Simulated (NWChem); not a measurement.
Energy and gradient calculation of CH$_{6}$O$_{3}$Si (part 1 of 2)

CH$_{6}$O$_{3}$Si, SMILES C[Si](O)(O)O, computed with HF/3-21G, RHF (NWChem 7.3.0).

The geometry comes from this level: PBE0-D4/def2-TZVP.

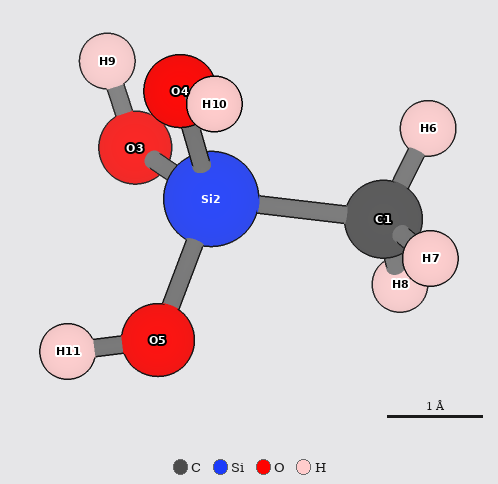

Fig. 1: The input geometry (ball-and-stick view, seen at a tilt; atoms are numbered from 1 in the order of the input). Bond lengths as drawn: C–H 1.09 Å, C–Si 1.85 Å, H–O 0.96 Å and O–Si 1.64 to 1.65 Å.

### Input
```
start mol
title "CH6O3Si"
memory stack 880 mb heap 220 mb global 1100 mb
charge 0

geometry units angstrom noautosym nocenter noautoz
C       -0.936100       1.117000       0.221000
Si       0.168300      -0.341900      -0.030300
O        0.248400      -1.319800       1.282100
O        1.735200       0.093400      -0.293300
O       -0.476900      -1.172800      -1.285000
H       -0.560200       1.755600       1.023200
H       -1.011200       1.717500      -0.689000
H       -1.943200       0.789100       0.487300
H        1.067700      -1.290400       1.777900
H        1.922900       0.657400      -1.044000
H       -0.149500      -2.062200      -1.429200
end

basis spherical bse
* library 3-21G
end

scf
thresh 1e-08
maxiter 80
end

task scf gradient
```

Hardware: 1 thread of Intel Xeon (Sapphire Rapids), 16 GiB of memory available, shared host.

Launched with:
```bash
nwchem mol.nw > mol.out
```

### Log
```
Northwest Computational Chemistry Package (NWChem) 7.3.0
             --------------------------------------------------------

           Job information
           ---------------

    nwchem branch   = 7.3.0
    use scalapack   = T
    input           = mol.nw
    prefix          = mol.
    data base       = ./mol.db
    status          = startup
    nproc           =        1

           Memory information
           ------------------

    heap     =     28835836 doubles =      220.0 Mbytes
    stack    =    115343361 doubles =      880.0 Mbytes
    global   =    144179200 doubles =     1100.0 Mbytes (distinct from heap & stack)
    total    =    288358397 doubles =     2200.0 Mbytes
    verify   = yes
    hardfail = no

           Directory information
           ---------------------

  0 permanent = .
  0 scratch   = .

                                NWChem Input Module
                                -------------------

                                      CH6O3Si
                                      -------

 Scaling coordinates for geometry "geometry" by  1.889725989
 (inverse scale =  0.529177249)

                             Geometry "geometry" -> ""
                             -------------------------

 Output coordinates in angstroms (scale by  1.889725989 to convert to a.u.)

  No.       Tag          Charge          X              Y              Z
 ---- ---------------- ---------- -------------- -------------- --------------
    1 C                    6.0000    -0.93610000     1.11700000     0.22100000
    2 Si                  14.0000     0.16830000    -0.34190000    -0.03030000
    3 O                    8.0000     0.24840000    -1.31980000     1.28210000
    4 O                    8.0000     1.73520000     0.09340000    -0.29330000
    5 O                    8.0000    -0.47690000    -1.17280000    -1.28500000
    6 H                    1.0000    -0.56020000     1.75560000     1.02320000
    7 H                    1.0000    -1.01120000     1.71750000    -0.68900000
    8 H                    1.0000    -1.94320000     0.78910000     0.48730000
    9 H                    1.0000     1.06770000    -1.29040000     1.77790000
   10 H                    1.0000     1.92290000     0.65740000    -1.04400000
   11 H                    1.0000    -0.14950000    -2.06220000    -1.42920000

      Atomic Mass
      -----------

      C                 12.000000
      Si                27.976930
      O                 15.994910
      H                  1.007825

 Effective nuclear repulsion energy (a.u.)     263.3328807665

            Nuclear Dipole moment (a.u.)
            ----------------------------
        X                 Y               Z
 ---------------- ---------------- ----------------
    15.3440081095   -29.6898629518    -2.5352563863

            XYZ format geometry
            -------------------
    11
 geometry
 C                    -0.93610000     1.11700000     0.22100000
 Si                    0.16830000    -0.34190000    -0.03030000
 O                     0.24840000    -1.31980000     1.28210000
 O                     1.73520000     0.09340000    -0.29330000
 O                    -0.47690000    -1.17280000    -1.28500000
 H                    -0.56020000     1.75560000     1.02320000
 H                    -1.01120000     1.71750000    -0.68900000
 H                    -1.94320000     0.78910000     0.48730000
 H                     1.06770000    -1.29040000     1.77790000
 H                     1.92290000     0.65740000    -1.04400000
 H                    -0.14950000    -2.06220000    -1.42920000

 ==============================================================================
                                internuclear distances
 ------------------------------------------------------------------------------
       center one      |      center two      | atomic units |  angstroms
 ------------------------------------------------------------------------------
    2 Si               |   1 C                |     3.49024  |     1.84695
    3 O                |   2 Si               |     3.09656  |     1.63863
    4 O                |   2 Si               |     3.11308  |     1.64737
    5 O                |   2 Si               |     3.09416  |     1.63736
    6 H                |   1 C                |     2.06373  |     1.09208
    7 H                |   1 C                |     2.06520  |     1.09286
    8 H                |   1 C                |     2.06377  |     1.09210
    9 H                |   3 O                |     1.81053  |     0.95809
   10 H                |   4 O                |     1.80948  |     0.95754
   11 H                |   5 O                |     1.81159  |     0.95865
 ------------------------------------------------------------------------------
                         number of included internuclear distances:         10
 ==============================================================================

 ==============================================================================
                                 internuclear angles
 ------------------------------------------------------------------------------
        center 1       |       center 2       |       center 3       |  degrees
 ------------------------------------------------------------------------------
    2 Si               |   1 C                |   6 H                |   110.86
    2 Si               |   1 C                |   7 H                |   111.21
    2 Si               |   1 C                |   8 H                |   110.33
    6 H                |   1 C                |   7 H                |   108.30
    6 H                |   1 C                |   8 H                |   108.29
    7 H                |   1 C                |   8 H                |   107.74
    1 C                |   2 Si               |   3 O                |   113.06
    1 C                |   2 Si               |   4 O                |   112.44
    1 C                |   2 Si               |   5 O                |   105.63
    3 O                |   2 Si               |   4 O                |   103.83
    3 O                |   2 Si               |   5 O                |   109.28
    4 O                |   2 Si               |   5 O                |   112.74
    2 Si               |   3 O                |   9 H                |   115.97
    2 Si               |   4 O                |  10 H                |   117.86
    2 Si               |   5 O                |  11 H                |   116.84
 ------------------------------------------------------------------------------
                            number of included internuclear angles:         15
 ==============================================================================

 Summary of "ao basis" -> "" (spherical)
 ------------------------------------------------------------------------------
       Tag                 Description            Shells   Functions and Types
 ---------------- ------------------------------  ------  ---------------------
 *                           3-21G                    on all atoms

                      Basis "ao basis" -> "ao basis" (spherical)
                      -----
  [basis functions not shown]

 Summary of "ao basis" -> "ao basis" (spherical)
 ------------------------------------------------------------------------------
       Tag                 Description            Shells   Functions and Types
 ---------------- ------------------------------  ------  ---------------------
 C                           3-21G                   5        9   3s2p
 Si                          3-21G                   7       13   4s3p
 O                           3-21G                   5        9   3s2p
 H                           3-21G                   2        2   2s

                                 NWChem SCF Module
                                 -----------------

                                      CH6O3Si

  ao basis        = "ao basis"
  functions       =    61
  atoms           =    11
  closed shells   =    25
  open shells     =     0
  charge          =   0.00
  wavefunction    = RHF
  input vectors   = atomic
  output vectors  = ./mol.movecs
  use symmetry    = F
  symmetry adapt  = F

 Summary of "ao basis" -> "ao basis" (spherical)
 ------------------------------------------------------------------------------
       Tag                 Description            Shells   Functions and Types
 ---------------- ------------------------------  ------  ---------------------
 C                           3-21G                   5        9   3s2p
 Si                          3-21G                   7       13   4s3p
 O                           3-21G                   5        9   3s2p
 H                           3-21G                   2        2   2s

 Forming initial guess at       0.0s

      Superposition of Atomic Density Guess
      -------------------------------------

 Sum of atomic energies:        -550.88024377

      Non-variational initial energy
      ------------------------------

 Total energy =    -552.869688
 1-e energy   =   -1283.780029
 2-e energy   =     467.577461
 HOMO         =      -0.391248
 LUMO         =       0.091683

 Starting SCF solution at       0.1s

 ----------------------------------------------
         Quadratically convergent ROHF

 Convergence threshold     :          1.000E-08
 Maximum no. of iterations :           80
 Final Fock-matrix accuracy:          1.000E-10
 ----------------------------------------------

              iter       energy          gnorm     gmax       time
             ----- ------------------- --------- --------- --------
                 1     -551.9573967408  1.37D+00  2.92D-01      0.3
                 2     -552.0468537870  3.30D-01  9.00D-02      0.7
                 3     -552.0549305316  1.58D-02  2.67D-03      1.2
                 4     -552.0549586471  2.39D-04  4.86D-05      1.7
                 5     -552.0549586550  2.44D-08  4.17D-09      2.8
                 6     -552.0549586550  4.09D-10  9.34D-11      3.2

       Final RHF  results
       ------------------

         Total SCF energy =   -552.054958655000
      One-electron energy =  -1287.399152764383
      Two-electron energy =    472.011313342887
 Nuclear repulsion energy =    263.332880766496

        Time for solution =      3.1s

             Final eigenvalues
             -----------------

              1
    1  -68.3887
    2  -20.4506
    3  -20.4427
    4  -20.4386
    5  -11.1478
    6   -6.1765
    7   -4.2742
    8   -4.2739
    9   -4.2734
   10   -1.3658
   11   -1.3271
   12   -1.3207
   13   -0.9549
   14   -0.7599
   15   -0.7004
   16   -0.6810
   17   -0.5810
   18   -0.5731
   19   -0.5531
   20   -0.5439
   21   -0.5253
   22   -0.5106
   23   -0.4916
   24   -0.4841
   25   -0.4492
   26    0.2179
   27    0.2583
   28    0.2633
   29    0.2883
   30    0.3282
   31    0.3354
   32    0.3528
   33    0.3716
   34    0.3984
   35    0.4419

                       ROHF Final Molecular Orbital Analysis
                       -------------------------------------

 Vector   10  Occ=2.000000D+00  E=-1.365841D+00
              MO Center=  7.3D-01, -6.1D-01, -1.4D-01, r^2= 2.5D+00
   Bfn.  Coefficient  Atom+Function         Bfn.  Coefficient  Atom+Function
  ----- ------------  ---------------      ----- ------------  ---------------
    37      0.478603   4 O  s                28      0.374682   3 O  s
    46      0.363202   5 O  s                32     -0.152218   4 O  s

 Vector   11  Occ=2.000000D+00  E=-1.327124D+00
              MO Center=  5.8D-01, -6.0D-01, -7.8D-01, r^2= 2.3D+00
   Bfn.  Coefficient  Atom+Function         Bfn.  Coefficient  Atom+Function
  ----- ------------  ---------------      ----- ------------  ---------------
    46     -0.535159   5 O  s                37      0.513906   4 O  s
    41      0.168488   5 O  s                32     -0.161184   4 O  s
    42     -0.153501   5 O  s

 Vector   12  Occ=2.000000D+00  E=-1.320739D+00
              MO Center=  3.4D-01, -1.1D+00,  5.7D-01, r^2= 2.1D+00
   Bfn.  Coefficient  Atom+Function         Bfn.  Coefficient  Atom+Function
  ----- ------------  ---------------      ----- ------------  ---------------
    28      0.623769   3 O  s                46     -0.354524   5 O  s
    37     -0.225921   4 O  s                23     -0.195854   3 O  s
    24      0.177961   3 O  s

 Vector   13  Occ=2.000000D+00  E=-9.548699D-01
              MO Center= -8.9D-01,  1.1D+00,  2.0D-01, r^2= 1.3D+00
   Bfn.  Coefficient  Atom+Function         Bfn.  Coefficient  Atom+Function
  ----- ------------  ---------------      ----- ------------  ---------------
     6      0.634655   1 C  s                 1     -0.205368   1 C  s
     2      0.182874   1 C  s

 Vector   14  Occ=2.000000D+00  E=-7.598765D-01
              MO Center=  5.0D-01, -5.2D-01, -9.5D-02, r^2= 3.3D+00
   Bfn.  Coefficient  Atom+Function         Bfn.  Coefficient  Atom+Function
  ----- ------------  ---------------      ----- ------------  ---------------
    15      0.291641   2 Si s                11     -0.202504   2 Si s
    31     -0.170610   3 O  pz               27     -0.166949   3 O  pz
    38     -0.164886   4 O  px               44      0.156973   5 O  py
    34     -0.155964   4 O  px               48      0.155876   5 O  py
```

The NWChem run behind this (11 atoms in its input) took 4.5 s of wall time on one thread of Intel Xeon Platinum 8488C (Sapphire Rapids). The machine was shared with other jobs.
